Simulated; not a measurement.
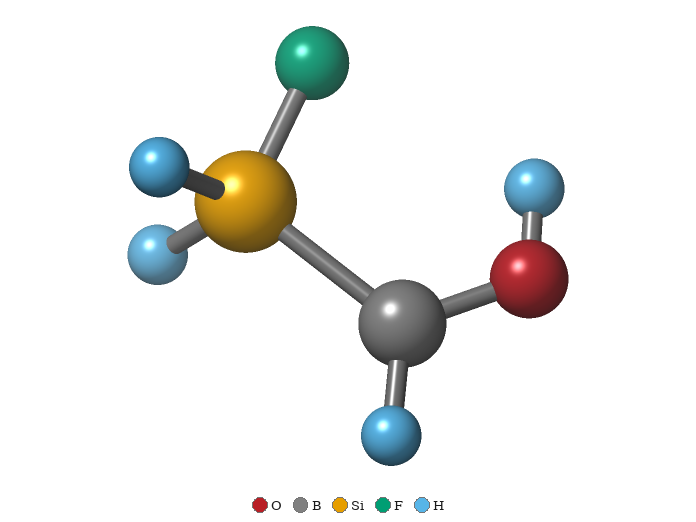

The geometry was computed by an optimisation with PBE0-D4/def2-TZVP. No frequency run is at hand to confirm it as a minimum. Level of theory: RKS PBE0-D4/def2-TZVPP.

Give the HOMO–LUMO gap at this level.

Answer. 6.67 eV.

What is the dispersion correction?

Answer. −10.1 kJ/mol.

Estimate the HOMO energy (Kohn–Sham orbital).

Answer. −7.99 eV.

The PBE0-D4/def2-TZVPP run behind this (8 atoms in its input) took 2.9 s of wall time on 2 threads of Arm Neoverse V1. The host was shared, so the time is rough. The program was a development build.
